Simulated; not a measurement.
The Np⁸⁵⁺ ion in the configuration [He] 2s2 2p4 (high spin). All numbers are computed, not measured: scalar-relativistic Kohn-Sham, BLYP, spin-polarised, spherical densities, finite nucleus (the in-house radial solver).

Wanted: the radial spin density.

The curve integrates to 2 unpaired electrons, held by 2p (+2). Its largest value, 36.8 electrons/bohr, lies near r = 0.040 bohr. Regions of the opposite sign are negligible.

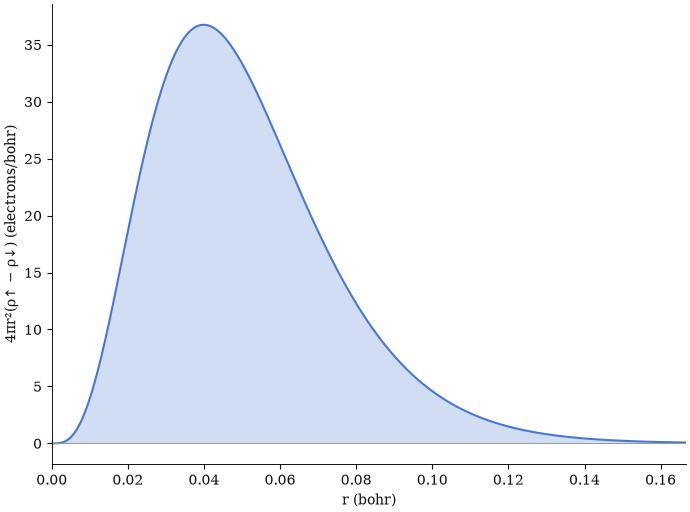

Timing: the run behind this took 0.08 s on one thread (processor not recorded).
